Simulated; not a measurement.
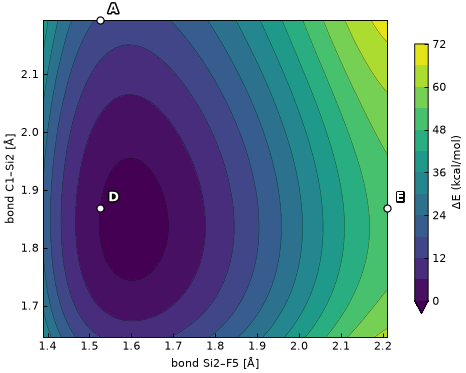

CH3F3Si, SMILES C[Si](F)(F)F. Two internal coordinates are moved rigidly from the geometry relaxed at PBE0-D4/def2-TZVP, all others fixed. Coordinates scanned: (1) bond Si2–F5; (2) bond C1–Si2. Grid: 5 × 5 points. Energies are in kcal/mol, from the lowest grid point. All numbers below come from an electronic-structure code, RKS PBE-D4/def2-TZVPP.

The picture shows filled contours, lettered points. Between grid points the surface is interpolated.

Rank the lettered points by energy, lowest first.

D (0.0 kcal/mol), A (17.1 kcal/mol), E (51.2 kcal/mol).

Cost: 25 timed runs behind this (PBE-D4/def2-TZVPP; inputs of 8 atoms) took 1.3 to 3.4 s of wall time each (median 1.6 s), on 4 threads (processor not recorded). The program was a development build.
